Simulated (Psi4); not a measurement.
**Single-point calculation of P2H2**

- system: P2H2 (phosphanylidenephosphane), SMILES P=P
- method: BLYP/6-311+G**, RKS (Psi4 1.11)

The geometry comes from this level: GFN2-xTB.

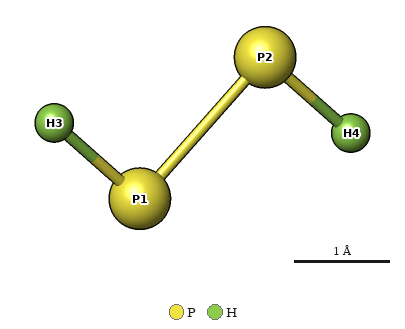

The input geometry (ball-and-stick view, seen at a tilt; atoms are numbered from 1 in the order of the input). Bond lengths as drawn: H–P 1.40 Å and P–P 2.02 Å.

Input file (h2p2.dat):
```
memory 1600 MB

molecule m {
  0 1
  P     -0.024370    -1.003630     0.088350
  P      0.024420     1.003540    -0.088260
  H      1.037260    -1.067570     1.003320
  H     -1.037310     1.067660    -1.003410
  symmetry c1
}

set puream true
set e_convergence 1e-09
set d_convergence 1e-08
set scf_type pk
set dft_radial_points 99
set dft_spherical_points 590

e_tot = energy("blyp/6-311+G**")
```

Run on 1 thread of Intel Xeon (Sapphire Rapids), 16 GiB of memory available, shared host.

Launched with:
```bash
psi4 h2p2.dat h2p2.out -n 1
```

Output:
```
Psi4 1.11 release

   => Loading Basis Set <=

    Name: 6-311+G**
    Role: ORBITAL
    Keyword: BASIS

         ---------------------------------------------------------
                                   SCF
                              RKS Reference
                        1 Threads,   1525 MiB Core
         ---------------------------------------------------------

  ==> Geometry <==

    Molecular point group: c1
    Full point group: C1

    Geometry (in Angstrom), charge = 0, multiplicity = 1:

       Center              X                  Y                   Z               Mass
    ------------   -----------------  -----------------  -----------------  -----------------
         P           -0.024393424367    -1.003587836140     0.088307836140    30.973761998420
         P            0.024396575633     1.003582163860    -0.088302163860    30.973761998420
         H            1.037236575633    -1.067527836140     1.003277836140     1.007825032230
         H           -1.037333424367     1.067702163860    -1.003452163860     1.007825032230

  Running in c1 symmetry.

  Rotational constants: A =      4.46369  B =      0.25685  C =      0.24288 [cm^-1]
  Rotational constants: A = 133818.05404  B =   7700.28263  C =   7281.29556 [MHz]
  Nuclear repulsion =   76.759456495580409

  Charge       = 0
  Multiplicity = 1
  Electrons    = 32
  Nalpha       = 16
  Nbeta        = 16

  ==> Algorithm <==

  SCF Algorithm Type is PK.
  DIIS enabled.
  MOM disabled.
  Fractional occupation disabled.
  Guess Type is SAD.
  Energy threshold   = 1.00e-09
  Density threshold  = 1.00e-08
  Integral threshold = 1.00e-12

  ==> Primary Basis <==

  Basis Set: 6-311+G**
    Blend: 6-311+G**
    Number of shells: 36
    Number of basis functions: 72
    Number of Cartesian functions: 74
    Spherical Harmonics?: true
    Max angular momentum: 2

  ==> DFT Potential <==

   => LibXC <=

    Version 7.1.2

   => Composite Functional: BLYP <=

    BLYP GGA Exchange-Correlation Functional

    Deriv               =              1
    GGA                 =           TRUE
    Meta                =          FALSE

    Exchange Hybrid     =          FALSE
    MP2 Hybrid          =          FALSE

   => Exchange Functionals <=

    1.0000     XC_GGA_X_B88

   => Correlation Functionals <=

    1.0000     XC_GGA_C_LYP

   => LibXC Density Thresholds  <==

    XC_GGA_C_LYP:  1.00E-14
    XC_GGA_X_B88:  1.00E-15

   => Molecular Quadrature <=

    Radial Scheme          =       TREUTLER
    Pruning Scheme         =           NONE
    Nuclear Scheme         =       TREUTLER

    Blocking Scheme        =         OCTREE
    BS radius alpha        =              1
    Pruning alpha          =              1
    Radial Points          =             99
    Spherical Points       =            590
    Total Points           =         226897
    Total Blocks           =           1720
    Max Points             =            256
    Max Functions          =             71
    Weights Tolerance      =       1.00E-15

  ==> Integral Setup <==

  Using in-core PK algorithm.
   Calculation information:
      Number of atoms:                   4
      Number of AO shells:              36
      Number of primitives:             62
      Number of atomic orbitals:        74
      Number of basis functions:        72

      Integral cutoff                 1.00e-12
      Number of threads:                 1

  Performing in-core PK
  Using 6909012 doubles for integral storage.
  We computed 203178 shell quartets total.
  Whereas there are 222111 unique shell quartets.

  ==> DiskJK: Disk-Based J/K Matrices <==

    J tasked:                  Yes
    K tasked:                   No
    wK tasked:                  No
    Memory [MiB]:              775
    Schwarz Cutoff:          1E-12

  Cached 100.0% of DFT collocation blocks in 0.361 [GiB].

  Minimum eigenvalue in the overlap matrix is 9.0192264648E-04.
  Reciprocal condition number of the overlap matrix is 1.5801717791E-04.
    Using symmetric orthogonalization.

  ==> Pre-Iterations <==

  SCF Guess: Superposition of Atomic Densities via on-the-fly atomic UHF (no occupation information).

   -------------------------
    Irrep   Nso     Nmo
   -------------------------
     A         72      72
   -------------------------
    Total      72      72
   -------------------------

  ==> Iterations <==

                        Total Energy        Delta E     RMS |[F,P]|

   @RKS iter SAD:  -683.62118474211138   -6.83621e+02   0.00000e+00
   @RKS iter   1:  -683.77047002924076   -1.49285e-01   8.99967e-03 DIIS/ADIIS
   @RKS iter   2:  -683.74823027946923    2.22397e-02   8.12955e-03 DIIS/ADIIS
   @RKS iter   3:  -683.88953854686974   -1.41308e-01   1.09803e-03 DIIS/ADIIS
   @RKS iter   4:  -683.89431302133823   -4.77447e-03   1.42807e-04 DIIS/ADIIS
   @RKS iter   5:  -683.89438684189849   -7.38206e-05   3.67772e-05 DIIS
   @RKS iter   6:  -683.89438842672871   -1.58483e-06   2.93457e-05 DIIS
   @RKS iter   7:  -683.89439194701220   -3.52028e-06   3.78906e-06 DIIS
   @RKS iter   8:  -683.89439200464949   -5.76373e-08   5.40375e-07 DIIS
   @RKS iter   9:  -683.89439200580568   -1.15620e-09   3.55589e-08 DIIS
   @RKS iter  10:  -683.89439200580966   -3.97904e-12   9.71363e-09 DIIS
  Energy and wave function converged.

  ==> Post-Iterations <==

   Electrons on quadrature grid:
      Ntotal   =   32.0000000943 ; deviation = 9.429e-08

    Orbital Energies [Eh]
    ---------------------

    Doubly Occupied:

       1A    -76.356672     2A    -76.356660     3A     -6.315003
       4A     -6.314891     5A     -4.539965     6A     -4.539873
       7A     -4.538144     8A     -4.537639     9A     -4.534856
      10A     -4.534363    11A     -0.634441    12A     -0.496839
      13A     -0.325647    14A     -0.323909    15A     -0.251175
      16A     -0.228576

    Virtual:

      17A     -0.132094    18A     -0.021539    19A     -0.011564
      20A      0.008351    21A      0.023899    22A      0.030378
      23A      0.036035    24A      0.052768    25A      0.057771
      26A      0.065468    27A      0.086076    28A      0.110127
      29A      0.205828    30A      0.249847    31A      0.266954
      32A      0.270632    33A      0.287061    34A      0.295819
      35A      0.351303    36A      0.365806    37A      0.443842
      38A      0.478613    39A      0.481431    40A      0.542492
      41A      0.578754    42A      0.599293    43A      0.656851
      44A      0.749866    45A      0.791971    46A      0.815690
      47A      0.861941    48A      1.101622    49A      1.351786
      50A      1.362460    51A      1.380716    52A      1.400699
      53A      1.461398    54A      1.476764    55A      1.550370
      56A      1.577605    57A      1.653391    58A      1.662672
      59A      1.985148    60A      2.003208    61A      2.475454
      62A      2.513944    63A      6.573760    64A      6.816571
      65A     13.585917    66A     13.611816    67A     13.628535
      68A     13.639036    69A     13.676172    70A     13.715326
      71A    162.016966    72A    162.289244

    Final Occupation by Irrep:
              A
    DOCC [    16 ]
    NA   [    16 ]
    NB   [    16 ]

  @RKS Final Energy:  -683.89439200580966

   => Energetics <=

    Nuclear Repulsion Energy =             76.7594564955804088
    One-Electron Energy =               -1098.0001593699903424
    Two-Electron Energy =                 384.5593189334291537
    DFT Exchange-Correlation Energy =     -47.2130080648288342
    Empirical Dispersion Energy =           0.0000000000000000
    VV10 Nonlocal Energy =                  0.0000000000000000
    Total Energy =                       -683.8943920058096637

Computation Completed

Properties will be evaluated at   0.000000,   0.000000,   0.000000 [a0]

Properties computed using the SCF density matrix

 Multipole Moments:

 ------------------------------------------------------------------------------------
     Multipole            Electronic (a.u.)      Nuclear  (a.u.)        Total (a.u.)
 ------------------------------------------------------------------------------------

 L = 1.  Multiply by 2.5417464519 to convert [e a0] to [Debye]
 Dipole X            :          0.0001447           -0.0000937            0.0000510
 Dipole Y            :         -0.0001988            0.0001686           -0.0000302
 Dipole Z            :          0.0002173           -0.0001686            0.0000486
 Magnitude           :                                                    0.0000767

 ------------------------------------------------------------------------------------

	total time  =          4 seconds =       0.07 minutes

    Psi4 run time: 0:00:04.44
```

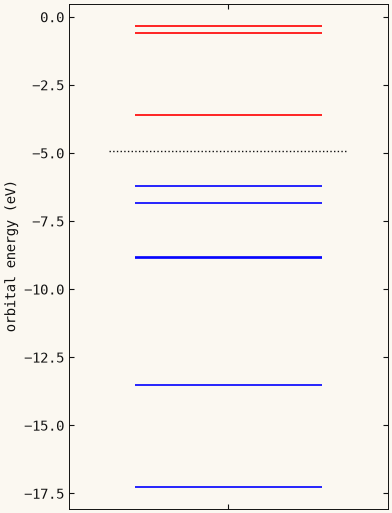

Orbital energies near the frontier; the dotted line parts filled from empty levels, and levels within 0.02 eV of each other stand side by side. Highest filled −6.22 eV, lowest empty −3.59 eV, 2.63 eV apart.

Key numbers:

| quantity | value |
| --- | --- |
| outcome | converged |
| total energy | −683.894392 hartree |
| basis functions | 72 |
| HOMO | −6.22 eV |
| LUMO | −3.59 eV |
| dipole moment | 0.00 D |
| wall time | 5.7 s |
| peak memory | 0.64 GiB |
